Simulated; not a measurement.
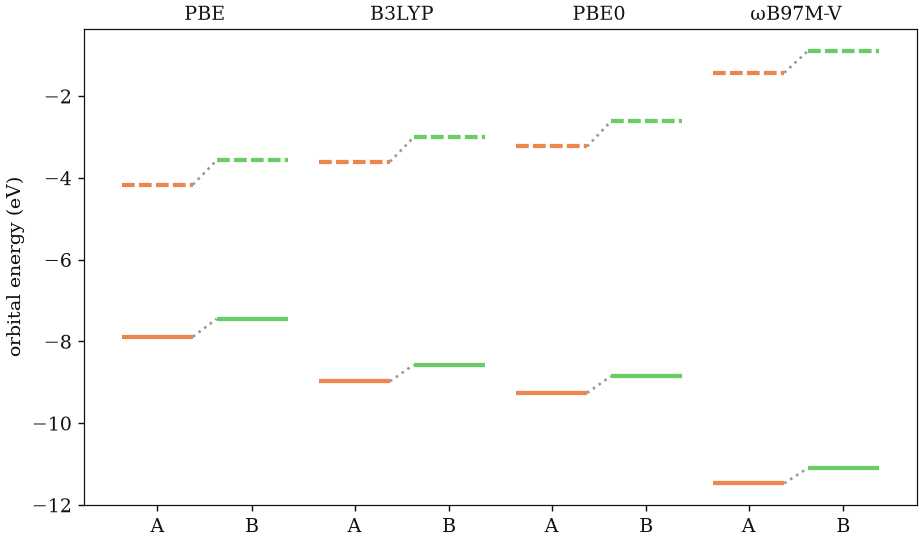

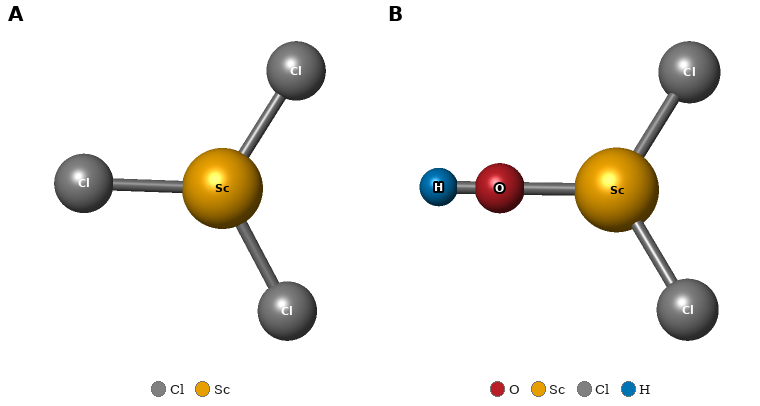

One change: A, ScCl₃ (SMILES [Cl][Sc]([Cl])[Cl]), becomes B, ScHOCl₂ (SMILES [OH][Sc]([Cl])[Cl]). Cl on Sc is replaced by OH. HOMO (solid) and LUMO (dashed) computed in def2-TZVPP at PBE0-D4/def2-TZVP geometries, both minima by their frequencies, gas phase.

**What does the change do to HOMO and LUMO?**

PBE: the HOMO rises by 0.44 eV, the LUMO rises by 0.59 eV, and the separation goes from 3.72 to 3.88 eV. B3LYP: the HOMO rises by 0.40 eV, the LUMO rises by 0.60 eV, and the separation goes from 5.37 to 5.56 eV. PBE0: the HOMO rises by 0.41 eV, the LUMO rises by 0.61 eV, and the separation goes from 6.03 to 6.23 eV. ωB97M-V: the HOMO rises by 0.37 eV, the LUMO rises by 0.54 eV, and the separation goes from 10.04 to 10.20 eV.

**Do the functionals agree on the effect?**

They agree on the direction for both levels; the HOMO shift lies between 0.37 and 0.44 eV and the LUMO shift between 0.54 and 0.61 eV, while the separations themselves differ by up to 6.3 eV between functionals.
